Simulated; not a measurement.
# Atomic calculation for Os³⁺

Os³⁺ (Z = 76, 73 electrons) in the configuration [Xe] 4f14 5d5 (high spin). Computed at this level: non-relativistic Kohn-Sham, PBE, spin-polarised, spherical densities, point nucleus (the in-house radial solver).

**Results in brief**

```tsv
quantity	value
outcome	converged
total energy	−16292.5055 hartree
kinetic energy	16288.4601 hartree
electron–nucleus energy	−38717.8415 hartree
Hartree energy	6456.6536 hartree
exchange–correlation energy	−319.777682 hartree
radius at density 0.001 e/bohr³	3.34 bohr
SCF iterations	16
hardware	1 CPU thread, shared host
```

**Remarks**

Relativity is left out, which matters for an atom this heavy.

**Input**
```
Z 76
configuration [Xe] 4f14 5d5
relativity non-relativistic
functional pbe,pbe
spin polarised
nucleus point
```

Energies in input and log are in hartree, lengths in bohr.

**Log**
```
1s      1   1.0000       -2478.14360456
2s      1   1.0000        -410.85812275
2p      1   3.0000        -394.35519475
3s      1   1.0000         -95.65229023
3p      1   3.0000         -87.95138676
3d      1   5.0000         -73.59408473
4s      1   1.0000         -20.50206357
4p      1   3.0000         -17.24181631
4d      1   5.0000         -11.27978463
4f      1   7.0000          -3.41118057
5s      1   1.0000          -3.86491057
5p      1   3.0000          -2.88139505
5d      1   5.0000          -1.37342435
1s      2   1.0000       -2478.14381266
2s      2   1.0000        -410.84481085
2p      2   3.0000        -394.34517633
3s      2   1.0000         -95.64767356
3p      2   3.0000         -87.94656868
3d      2   5.0000         -73.58547718
4s      2   1.0000         -20.49222699
4p      2   3.0000         -17.23132732
4d      2   5.0000         -11.26688101
4f      2   7.0000          -3.39076843
5s      2   1.0000          -3.74917439
5p      2   3.0000          -2.75317229
5d      2   0.0000          -1.23227911
Etot -16292.50554572065
Ekin 16288.460072444379
Encl -38717.84154233728
Eh 6456.653605778539
Exc -319.7776816062914
err 2.052236574019302e-09
it 16
```

**Orbitals**

```tsv
orbital	occupation	energy (eV)	⟨r⟩ (bohr)	outer maximum (bohr)
1s down	1	−67433.7	0.01993	0.0132
1s up	1	−67433.7	0.01993	0.0132
2s up	1	−11180.0	0.08409	0.0720
2s down	1	−11179.7	0.08408	0.0720
2p up	3	−10731.0	0.07110	0.0559
2p down	3	−10730.7	0.07110	0.0559
3s up	1	−2602.8	0.2130	0.197
3s down	1	−2602.7	0.2130	0.197
3p up	3	−2393.3	0.2032	0.186
3p down	3	−2393.1	0.2032	0.186
3d up	5	−2002.6	0.1779	0.146
3d down	5	−2002.4	0.1779	0.146
4s up	1	−557.890	0.4727	0.442
4s down	1	−557.622	0.4726	0.442
4p up	3	−469.174	0.4785	0.442
4p down	3	−468.888	0.4785	0.443
4d up	5	−306.939	0.4914	0.437
4d down	5	−306.587	0.4912	0.437
5s up	1	−105.170	1.105	1.00
5s down	1	−102.020	1.097	0.997
4f up	7	−92.823	0.5423	0.400
4f down	7	−92.268	0.5391	0.400
5p up	3	−78.407	1.206	1.07
5p down	3	−74.918	1.198	1.06
5d up	5	−37.373	1.576	1.31
5d down	0	−33.532	1.590	1.30
```

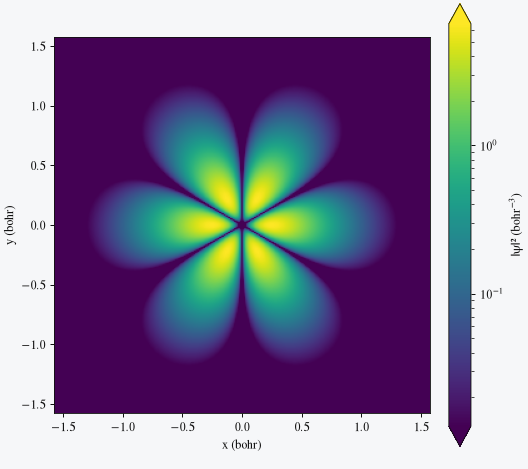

Fig. 1: One occupied orbital of down spin is shown. In the xy plane through the nucleus, the colour gives |ψ|² on a logarithmic scale. The radial function comes from the spherical calculation and is multiplied by a real spherical harmonic; the overall sign is chosen so that the largest lobe of P(r) is positive. It is 4f(x(x²−3y²)) of down spin. It has three nodal planes that hold the z axis and no radial node. The maximum of P² lies at 0.400 bohr, ⟨r⟩ = 0.539 bohr, 90 % of the charge lies within 0.873 bohr, and the eigenvalue is −92.3 eV, with 7 electrons in the shell for this spin.

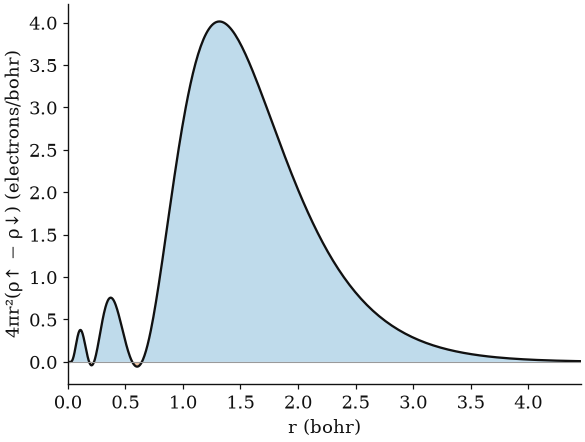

Fig. 2: The radial spin density. The curve integrates to 5 unpaired electrons, held by 5d (+5). Its largest value, 4.01 electrons/bohr, lies near r = 1.3 bohr. Regions of the opposite sign hold 0.0043 electrons in all, from the polarisation of filled shells. At the nucleus the spin density is −4.29 bohr⁻³.

Run time: the run behind this took 0.41 s of wall time on one thread (processor not recorded).
